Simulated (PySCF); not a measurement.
The calculation's input:

```
{"job": {"kind": "nmr", "xc": "PBE0", "basis": "pcSseg-1"}, "charge": 0, "multiplicity": 1}
C     -0.191937    -2.835826     1.823116
C     -0.337763    -1.784957     1.256771
Si    -0.589163    -0.201609     0.299141
Si    -0.582243    -0.569835    -1.969502
O     -1.921560     0.565251     0.829351
C     -3.238950     0.134208     0.725942
O      0.559029     0.845897     0.754627
Si     2.108598     1.303951     0.859572
C      2.874421     1.318927    -0.875774
H     -0.058869    -3.746065     2.335334
H      0.678173    -1.144664    -2.454430
H     -1.638395    -1.517859    -2.360784
H     -0.820843     0.631703    -2.782543
H     -3.886172     0.931975     1.091711
H     -3.400298    -0.764280     1.327632
H     -3.498504    -0.092426    -0.312835
H      2.797365     0.336798     1.716932
H      2.036381     2.639248     1.449768
H      2.892619     0.322557    -1.311245
H      2.312908     1.958990    -1.551916
H      3.896286     1.684958    -0.851341
```

Command:

```sh
OMP_NUM_THREADS=1 python probes_run.py task.json out
```

Geometry: GFN2-xTB.

Method: PBE0/pcSseg-1, SCF density, gas phase, non-relativistic (PySCF).

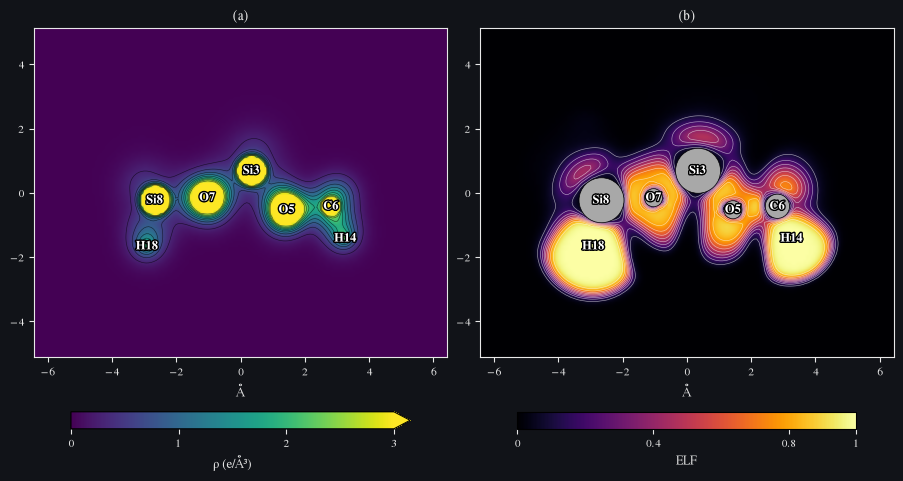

C4H12O2Si3. (a) total electron density; (b) electron localisation function on the plane of atoms Si3, O7 and Si8. Grey discs cover the atomic cores in the ELF map.

### Describe what can be read from this map.

- The section cuts through Si, O, C and H sites.
- C–O (1.39 Å): the density is about 2.1 e/Å³ at the midpoint, with its minimum of 1.8 e/Å³ about 0.5 Å from C; the ELF peaks at about 0.90 between the atoms: a shared but strongly polarised pair.
- Si–O (1.62 Å): ρ is about 1.1 e/Å³ halfway; the ELF peaks at about 0.85 between the atoms (a short, strongly polar bond).
- Si–H (1.46 Å): ρ is about 0.82 e/Å³ halfway; the ELF climbs to about 1 towards the hydrogen, as it does in any bond to H.
- The ELF also peaks beside O5, away from the bonds: lone-pair regions.

Time and hardware: the PBE0/pcSseg-1 NMR shielding run behind this (21 atoms in its input) took 2.1 min on one thread of Arm Neoverse N1, with a peak memory of 1.1 GiB. The host was shared with other jobs.
